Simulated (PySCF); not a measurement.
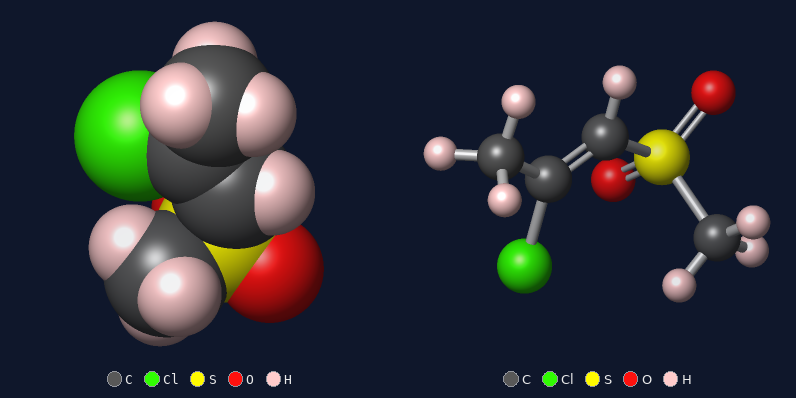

The same structure drawn twice, from different directions.

Description:

The molecule is C4H7ClO2S. As SMILES it reads `C/C(Cl)=C/S(C)(=O)=O`. It has no ring. Among its groups: alkene, sulfone, C–Cl bond. The point group is C1. Coordination: 2 C tetrahedral; 2 C trigonal planar; 1 S tetrahedral.

More results for the same structure follow; atom numbers are the same in all pictures, views and colours differ. Computed geometry: PBE0-D3(BJ)/def2-SVP optimisation. No frequency run is at hand to confirm it as a minimum.

Excitation

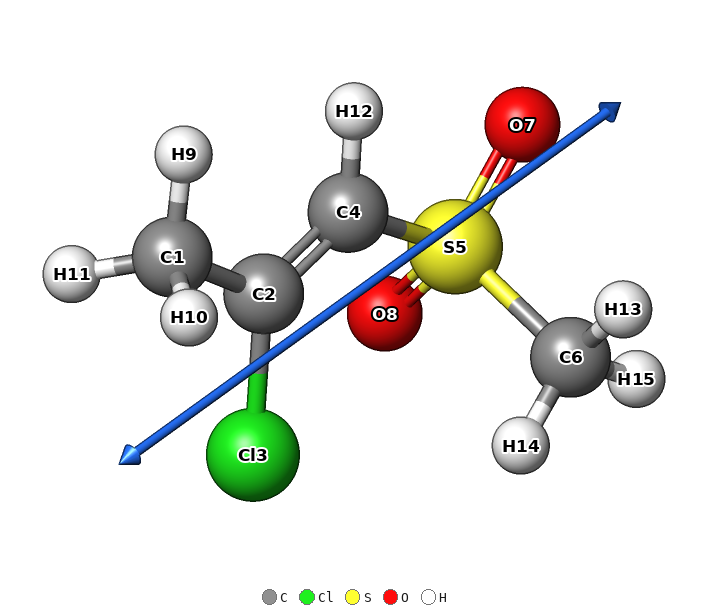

The double arrow shows the direction of the transition dipole to excited singlet state 2 (its length means nothing). No frequency run is at hand to confirm it as a minimum. Level of theory: TDDFT B3LYP/def2-SVPD, vertical, IEF-PCM acetone (non-equilibrium linear response), core orbitals frozen in the response (PySCF 2.14.0).

How is the transition polarised?

Nearly parallel to the C2–C4 bond.

Where does the transition lie, and how strong is it?

5.98 eV (207 nm), oscillator strength 0.39, mainly HOMO → LUMO (weight 0.90); transition dipole 4.12 D.

Polarisability

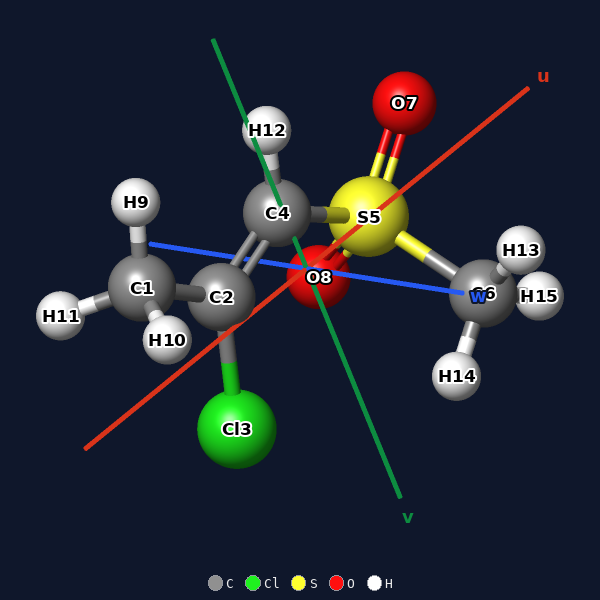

The lines u, v and w are the principal axes of the static dipole polarisability. No frequency run is at hand to confirm it as a minimum. Method: B3LYP/def2-SVPD (PySCF 2.14.0).

Along which axis is the molecule most polarisable, and along which least?

Most along u (close to the long direction C1···O7), least along w.

Give the three principal values.

u 112.6, v 89.7, w 73.5 bohr³; mean 91.9, anisotropy 34.0 bohr³.

Quadrupole coupling

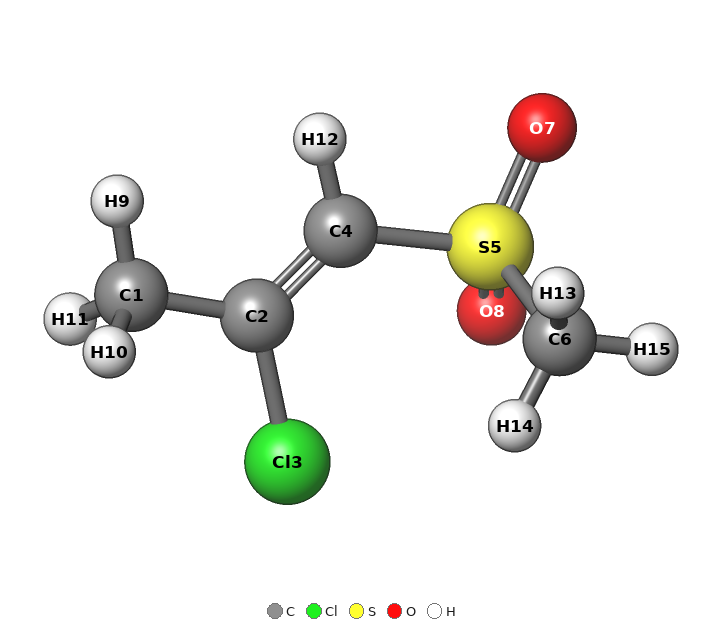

No frequency run is at hand to confirm it as a minimum. Electric field gradients from the ground-state density, PBE0/pcSseg-1 in acetone (IEF-PCM) (PySCF 2.14.0), non-relativistic apart from any core potentials.

Give the largest field-gradient component, the quadrupole coupling constant and the asymmetry for 35Cl at Cl3 (Q = −81.7 mb), 33S at S5 (Q = −67.81 mb), 17O at O7 (Q = −25.6 mb), 17O at O8 (Q = −25.6 mb), 2H at H9 (Q = 2.86 mb), 2H at H10 (Q = 2.86 mb).

```
atom  V_zz (a.u.)  e²qQ/h (MHz)     η
 Cl3        3.818         −73.3  0.18
  S5        0.192         −3.07  0.68
  O7        1.486         −8.94  0.13
  O8        1.449         −8.72  0.16
  H9        0.289         0.194  0.06
 H10        0.285         0.192  0.04
```

Wall time of the runs with 15 atoms in the input: PBE0/pcSseg-1 NMR shielding, 22 s; TDDFT B3LYP/def2-SVPD (2 runs), 34 to 44 s each; PBE0-D3(BJ)/def2-SVP geometry optimisation, 86 s. They ran on one thread (processor not recorded). Each time covers all that its run computed.
